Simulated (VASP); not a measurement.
# C: workfunction calculation (part 1 of 2)

The run: workfunction calculation of C (slab, 20 atoms in the cell). Method and program: Kohn-Sham DFT of a periodic cell, PBE, VASP PAW PBE potentials, recommended, no spin polarisation (VASP 6.6.1).

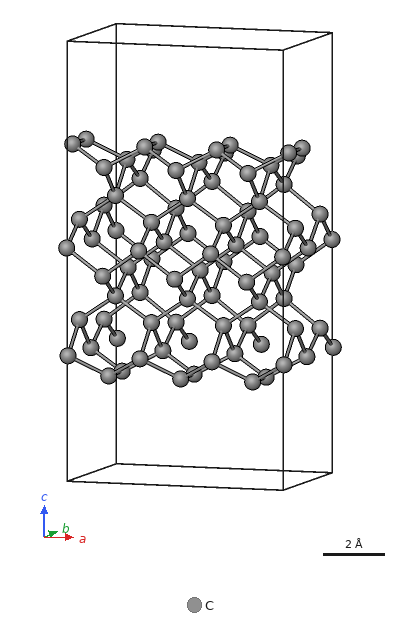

**Figure 1.** The input geometry (ball-and-stick view of the 3 × 1 repeat of the cell, with the vacuum cut short, seen slightly off an axis).

**Results in brief**

```tsv
quantity	value
outcome	converged
electrons treated	80
free energy	−174.4201 eV
Fermi energy of the self-consistent step	1.971 eV
gap on the k-point mesh	1.28 eV
largest force (length of the vector)	0.002 eV/Å
hardware	1 thread of Intel Xeon @ 2.90GHz (Ice Lake), 64 GiB of memory available, shared host
wall time	4 min
peak memory	0.33 GiB
```

**INCAR**
```
PREC = Accurate ; ENCUT = 450
EDIFF = 1E-6 ; ISMEAR = -1
SIGMA = 0.05 ; LREAL = F
LASPH = T ; NELM = 100
ALGO = Normal ; ISIF = 2
LWAVE = F ; LCHARG = T
GGA = PE ; LELF = T
LVHAR = T ; LVACPOTAV = T
```

**KPOINTS**
```
Automatic mesh
0
Gamma
  8 4 1
```

**POSCAR**
```
C
1.0
    2.5222498900      0.0000000000      0.0000000000
    0.0000000000      5.0444997800      0.0000000000
    0.0000000000      0.0000000000     19.8257500000
C
20
Direct
    0.0000000000      0.1131946000      0.6941327000
    0.0000000000      0.3868054000      0.6941327000
    0.5000000000      0.0182173000      0.6599121000
    0.5000000000      0.4817828000      0.6599121000
    0.5000000000      0.2500000000      0.6057918000
    0.5000000000      0.7500000000      0.6198398000
    0.0000000000      0.2500000000      0.5632033000
    0.0000000000      0.7500000000      0.5722795000
    0.0000000000      0.9910666000      0.5225250000
    0.0000000000      0.5089335000      0.5225250000
    0.5000000000      0.9910666000      0.4774750000
    0.5000000000      0.5089335000      0.4774750000
    0.5000000000      0.2500000000      0.4367967000
    0.5000000000      0.7500000000      0.4277205000
    0.0000000000      0.2500000000      0.3942082000
    0.0000000000      0.7500000000      0.3801602000
    0.0000000000      0.0182173000      0.3400879000
    0.0000000000      0.4817828000      0.3400879000
    0.5000000000      0.1131946000      0.3058673000
    0.5000000000      0.3868054000      0.3058673000
```

Launch command:
```bash
cat potpaw_PBE.64/C/POTCAR > POTCAR
mpirun -np 1 vasp_std > vasp.out
```

**OSZICAR**
```
N       E                     dE             d eps       ncg     rms          rms(c)
DAV:   1     0.514118007084E+03    0.51412E+03   -0.36280E+04  1546   0.125E+03
DAV:   2    -0.129025248135E+03   -0.64314E+03   -0.61579E+03  2055   0.312E+02
DAV:   3    -0.180453905637E+03   -0.51429E+02   -0.50707E+02  1859   0.920E+01
DAV:   4    -0.181988462131E+03   -0.15346E+01   -0.15302E+01  2124   0.167E+01
DAV:   5    -0.182032130746E+03   -0.43669E-01   -0.43630E-01  2060   0.273E+00    0.179E+01
DAV:   6    -0.176151943217E+03    0.58802E+01   -0.55963E+00  1753   0.106E+01    0.105E+01
DAV:   7    -0.174428152570E+03    0.17238E+01   -0.70465E+00  1841   0.110E+01    0.263E+00
DAV:   8    -0.174421018507E+03    0.71341E-02   -0.79088E-01  1846   0.456E+00    0.726E-01
DAV:   9    -0.174420838032E+03    0.18048E-03   -0.85561E-02  1876   0.150E+00    0.298E-01
DAV:  10    -0.174420316213E+03    0.52182E-03   -0.12246E-02  1982   0.464E-01    0.879E-02
DAV:  11    -0.174420039481E+03    0.27673E-03   -0.10580E-03  2038   0.140E-01    0.419E-02
DAV:  12    -0.174419635919E+03    0.40356E-03   -0.38796E-04  1915   0.660E-02    0.282E-02
DAV:  13    -0.174419354618E+03    0.28130E-03   -0.32531E-04  1867   0.768E-02    0.155E-02
DAV:  14    -0.174419516994E+03   -0.16238E-03   -0.10030E-04  1918   0.383E-02    0.123E-02
DAV:  15    -0.174419664493E+03   -0.14750E-03   -0.22454E-05  1814   0.190E-02    0.782E-03
DAV:  16    -0.174419883623E+03   -0.21913E-03   -0.14691E-05  1854   0.160E-02    0.475E-03
DAV:  17    -0.174420021440E+03   -0.13782E-03   -0.61640E-06  1483   0.848E-03    0.310E-03
DAV:  18    -0.174420079750E+03   -0.58311E-04   -0.16338E-06  1283   0.376E-03    0.134E-03
DAV:  19    -0.174420102118E+03   -0.22368E-04   -0.10879E-06  1203   0.269E-03    0.543E-04
DAV:  20    -0.174420103937E+03   -0.18189E-05   -0.93599E-08  1131   0.138E-03    0.271E-04
DAV:  21    -0.174420104961E+03   -0.10237E-05   -0.11663E-07  1085   0.986E-04    0.154E-04
DAV:  22    -0.174420104987E+03   -0.26704E-07   -0.14667E-08  1107   0.564E-04
   1 F= -.17442010E+03 E0= -.17442010E+03  d E =-.994678E-06
```

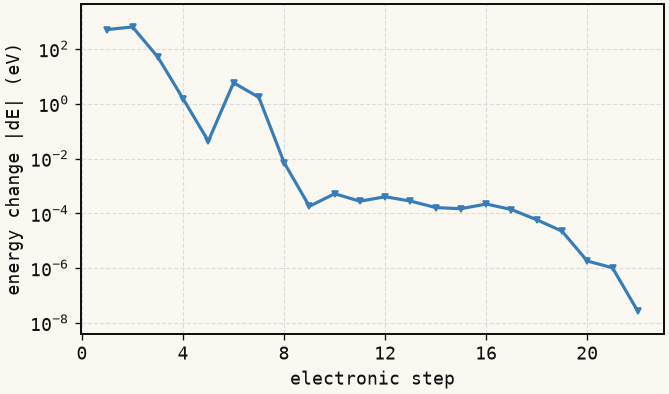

**Figure 2.** Convergence of the self-consistent field: energy change |dE| against the electronic step. It takes 22 electronic steps. The density is held fixed in the first few steps, and dE rises again when its update begins.

**Parts of OUTCAR**
```
PREC = Accurate
   ENCUT = 450
   EDIFF = 1E-6
   ISMEAR = -1
   LREAL = F
   LASPH = T
   NELM = 100
   ISIF = 2
   GGA = PE

 ion  position               nearest neighbor table
   1  0.000  0.113  0.694-   2 1.38   3 1.51   3 1.51
   2  0.000  0.387  0.694-   1 1.38   4 1.51   4 1.51
   3  0.500  0.018  0.660-   1 1.51   1 1.51   6 1.57   5 1.59
   4  0.500  0.482  0.660-   2 1.51   2 1.51   6 1.57   5 1.59
   5  0.500  0.250  0.606-   7 1.52   7 1.52   3 1.59   4 1.59
   6  0.500  0.750  0.620-   4 1.57   3 1.57   8 1.57   8 1.57
   7  0.000  0.250  0.563-   5 1.52   5 1.52   9 1.54  10 1.54
   8  0.000  0.750  0.572-  10 1.57   9 1.57   6 1.57   6 1.57
   9  0.000  0.991  0.523-   7 1.54  11 1.55  11 1.55   8 1.57
  10  0.000  0.509  0.523-   7 1.54  12 1.55  12 1.55   8 1.57
  11  0.500  0.991  0.477-  13 1.54   9 1.55   9 1.55  14 1.57
  12  0.500  0.509  0.477-  13 1.54  10 1.55  10 1.55  14 1.57
  13  0.500  0.250  0.437-  15 1.52  15 1.52  11 1.54  12 1.54
  14  0.500  0.750  0.428-  12 1.57  11 1.57  16 1.57  16 1.57
  15  0.000  0.250  0.394-  13 1.52  13 1.52  17 1.59  18 1.59
  16  0.000  0.750  0.380-  18 1.57  17 1.57  14 1.57  14 1.57
  17  0.000  0.018  0.340-  19 1.51  19 1.51  16 1.57  15 1.59
  18  0.000  0.482  0.340-  20 1.51  20 1.51  16 1.57  15 1.59
  19  0.500  0.113  0.306-  20 1.38  17 1.51  17 1.51
  20  0.500  0.387  0.306-  19 1.38  18 1.51  18 1.51

  LATTYP: Found a simple orthorhombic cell.
 ALAT       =     2.5222498900
 B/A-ratio  =     2.0000000000
 C/A-ratio  =     7.8603432906

  Lattice vectors:

 A1 = (   2.5222498900,   0.0000000000,   0.0000000000)
 A2 = (   0.0000000000,   5.0444997800,   0.0000000000)
 A3 = (   0.0000000000,   0.0000000000,  19.8257500000)

Analysis of symmetry for initial positions (statically):
=====================================================================
 Subroutine PRICEL returns:
 Original cell was already a primitive cell.

 Routine SETGRP: Setting up the symmetry group for a
 simple orthorhombic supercell.

 Subroutine GETGRP returns: Found  8 space group operations
 (whereof  2 operations were pure point group operations)
 out of a pool of  8 trial point group operations.

The static configuration has the point symmetry C_1h.
 The point group associated with its full space group is D_2h.

Analysis of symmetry for dynamics (positions and initial velocities):
=====================================================================
 Subroutine PRICEL returns:
 Original cell was already a primitive cell.

 Routine SETGRP: Setting up the symmetry group for a
 simple orthorhombic supercell.

 Subroutine GETGRP returns: Found  8 space group operations
 (whereof  2 operations were pure point group operations)
 out of a pool of  8 trial point group operations.

The dynamic configuration has the point symmetry C_1h.
 The point group associated with its full space group is D_2h.

 Subroutine INISYM returns: Found  8 space group operations
 (whereof  2 operations are pure point group operations),
 and found     1 'primitive' translations

----------------------------------------------------------------------------------------

                                     Primitive cell

  volume of cell :     252.2527

  direct lattice vectors                    reciprocal lattice vectors
     2.522249890  0.000000000  0.000000000     0.396471422  0.000000000  0.000000000
     0.000000000  5.044499780  0.000000000     0.000000000  0.198235711  0.000000000
     0.000000000  0.000000000 19.825750000     0.000000000  0.000000000  0.050439454

  length of vectors
     2.522249890  5.044499780 19.825750000     0.396471422  0.198235711  0.050439454

  position of ions in fractional coordinates (direct lattice)
     0.000000000  0.113194600  0.694132700
     0.000000000  0.386805400  0.694132700
     0.500000000  0.018217300  0.659912100
     0.500000000  0.481782800  0.659912100
     0.500000000  0.250000000  0.605791800
     0.500000000  0.750000000  0.619839800
     0.000000000  0.250000000  0.563203300
     0.000000000  0.750000000  0.572279500
     0.000000000  0.991066600  0.522525000
     0.000000000  0.508933500  0.522525000
     0.500000000  0.991066600  0.477475000
     0.500000000  0.508933500  0.477475000
     0.500000000  0.250000000  0.436796700
     0.500000000  0.750000000  0.427720500
     0.000000000  0.250000000  0.394208200
     0.000000000  0.750000000  0.380160200
     0.000000000  0.018217300  0.340087900
     0.000000000  0.481782800  0.340087900
     0.500000000  0.113194600  0.305867300
     0.500000000  0.386805400  0.305867300

  ion indices of the primitive-cell ions
   primitive index   ion index
                 1           1
                 2           2
                 3           3
                 4           4
                 5           5
                 6           6
                 7           7
                 8           8
                 9           9
                10          10
                11          11
                12          12
                13          13
                14          14
                15          15
                16          16
                17          17
                18          18
                19          19
                20          20

----------------------------------------------------------------------------------------

 KPOINTS: Automatic mesh

Automatic generation of k-mesh.
 Grid dimensions read from file:
 generate k-points for:    8    4    1

 Generating k-lattice:

  Cartesian coordinates                     Fractional coordinates (reciprocal lattice)
     0.049558928  0.000000000  0.000000000     0.125000000  0.000000000  0.000000000
     0.000000000  0.049558928  0.000000000     0.000000000  0.250000000  0.000000000
     0.000000000  0.000000000  0.050439454     0.000000000  0.000000000  1.000000000

  Length of vectors
     0.049558928  0.049558928  0.050439454

  Shift w.r.t. Gamma in fractional coordinates (k-lattice)
     0.000000000  0.000000000  0.000000000

 Subroutine IBZKPT returns following result:
 ===========================================

 Found     15 irreducible k-points:

 Following reciprocal coordinates:
            Coordinates               Weight
  0.000000  0.000000  0.000000      1.000000
  0.125000  0.000000  0.000000      2.000000
  0.250000  0.000000  0.000000      2.000000
  0.375000  0.000000  0.000000      2.000000
  0.500000  0.000000  0.000000      1.000000
  0.000000  0.250000  0.000000      2.000000
  0.125000  0.250000  0.000000      4.000000
  0.250000  0.250000  0.000000      4.000000
  0.375000  0.250000  0.000000      4.000000
  0.500000  0.250000  0.000000      2.000000
  0.000000  0.500000  0.000000      1.000000
  0.125000  0.500000  0.000000      2.000000
  0.250000  0.500000  0.000000      2.000000
  0.375000  0.500000  0.000000      2.000000
  0.500000  0.500000  0.000000      1.000000
   k-points           NKPTS =     15   k-points in BZ     NKDIM =     15   number of bands    NBANDS=     51
   number of dos      NEDOS =    301   number of ions     NIONS =     20
   total plane-waves  NPLWV =  90720
   dimension x,y,z NGX =    18 NGY =   36 NGZ =  140
   dimension x,y,z NGXF=    36 NGYF=   72 NGZF=  280
   ions per type =              20
   NGX,Y,Z   is equivalent  to a cutoff of  11.86, 11.86, 11.74 a.u.
   NGXF,Y,Z  is equivalent  to a cutoff of  23.73, 23.73, 23.48 a.u.
 SYSTEM =  unknown system
   PREC   = accura    normal or accurate (medium, high low for compatibility)
   ISTART =      0    job   : 0-new  1-cont  2-samecut
   ICHARG =      2    charge: 1-file 2-atom 10-const
   ISPIN  =      1    spin polarized calculation?
   LNONCOLLINEAR =      F non collinear calculations
   LSORBIT =      F    spin-orbit coupling
   LASPH  =      T    aspherical Exc in radial PAW
   ENCUT  =  450.0 eV  33.07 Ry    5.75 a.u.   4.36  8.73 34.29*2*pi/ulx,y,z
   NELM   =    100;   NELMIN=  2; NELMDL= -5     # of ELM steps
   EDIFF  = 0.1E-05   stopping-criterion for ELM
   LREAL  =      F    real-space projection
   EDIFFG = 0.1E-04   stopping-criterion for IOM
   NSW    =      0    number of steps for IOM
   IBRION =     -1    ionic relax: 0-MD 1-quasi-New 2-CG
   NFREE  =      0    steps in history (QN), initial steepest desc. (CG)
   ISIF   =      2    stress and relaxation
   ISYM   =      2    0-nonsym 1-usesym 2-fastsym
   POTIM  = 0.5000    time-step for ionic-motion
   TEBEG  =    0.0;   TEEND  =   0.0 temperature during run
   PSTRESS=    0.0 pullay stress
   NELECT =      80.0000    total number of electrons
   NUPDOWN=      -1.0000    fix difference up-down
   EMIN   =  10.00;   EMAX   =-10.00  energy-range for DOS
   EFERMI =   0.00;   METHOD = LEGACY
   ISMEAR =    -1;   SIGMA  =   0.05  broadening in eV -4-tet -1-fermi 0-gaus
   EFERMI_NEDOS =   21; number of points for ismear=-14 and -15
   IALGO  =     38    algorithm
   IMIX   =      4    mixing-type and parameters
     AMIX     =   0.40;   BMIX     =  1.00
     AMIX_MAG =   1.60;   BMIX_MAG =  1.00
  volume/ion in A,a.u.               =      12.61        85.11
  Fermi-wavevector in a.u.,A,eV,Ry     =   1.116416  2.109721 16.958106  1.246386
  Thomas-Fermi vector in A             =   2.253030
   LORBIT       =      0    0 simple, 1 ext, 2 COOP (PROOUT), +10 PAW based schemes
   GGA     = PE    functional components
   LHFCALC =     F    Hartree Fock is set to
   AEXX    =    0.0000 exact exchange contribution
   IVDW    =     0    specifies the selected vdW correction
   LEPSILON=     F    determine dielectric tensor
   LRPA    =     F    only Hartree local field effects (RPA)
 non-spin polarized calculation
  energy-cutoff  :      450.00
  volume of cell :      252.25
 maximum number of plane-waves:      5525
 NGX is ok and might be reduce to    18
   NGX =  9   NGY = 17   NGZ = 69

 number of electron      80.0000000 magnetization

 Free energy of the ion-electron system (eV)
  ---------------------------------------------------
  ext. energy  EPLUGINS =         0.00000000
  ---------------------------------------------------
  free energy    TOTEN  =      -174.42010499 eV

  energy without entropy =     -174.42010399  energy(sigma->0) =     -174.42010449

 E-fermi :   1.9714     XC(G=0):  -6.8933     alpha+bet : -7.9463

 val. band max:        1.3507276911   @ k =   0.1250   0.5000   0.0000
 cond. band min:       2.6338867243   @ k =   0.5000   0.5000   0.0000
 fundamental gap:      1.2831590333
 Fermi energy:         1.9713544267
```
